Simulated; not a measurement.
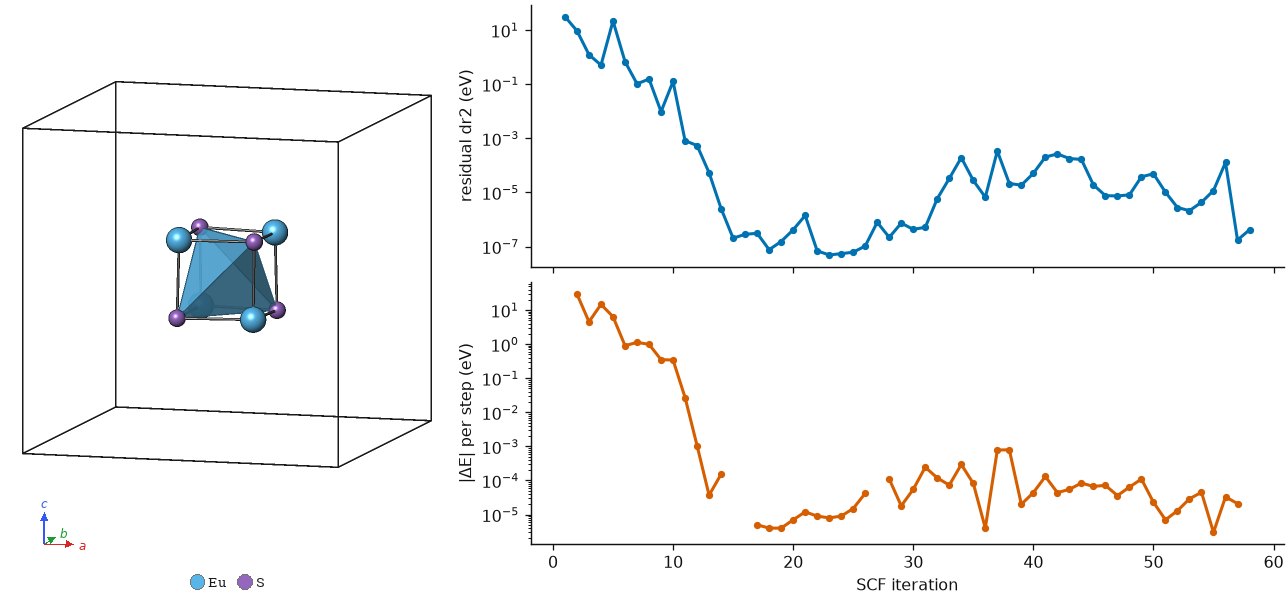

Beside the plot: the structure.

The plot shows the SCF iterations of a calculation: density residual dr2, step-to-step change of the Harris–Foulkes energy. Energy differences below 3 × 10⁻⁶ eV aren't drawn.

System: Eu$_{4}$S$_{4}$ (8 atoms in the cell).
Method: DFT PBE, spin-orbit coupling, plane waves, PAW, molecule in a box; cutoff 420 eV, 1×1×1 k-mesh, Gaussian smearing of 0.01 eV.

Question: How did this run end?

Answer: It was still iterating, at step 58, when the time limit ended it. The residual wanders between about 1.7 × 10⁻⁷ and 1.6 × 10⁻⁴ over the last 15 steps, with no lasting fall. The program keeps the magnetisation out of the quasi-Newton mixer until iteration 8 and then restarts the mixer with it.

Question: Read the residual at the first and at the last step drawn.

Answer: It starts near 30 and ends near 4 × 10⁻⁷ eV.

Time and hardware: the run behind this (8 atoms in its input) was stopped at its time limit after 5.6 min of wall time on 4 threads of AMD EPYC 7R43 (Zen 3), with a peak memory of 4.1 GiB. The host was shared with other jobs. The program was a development build.
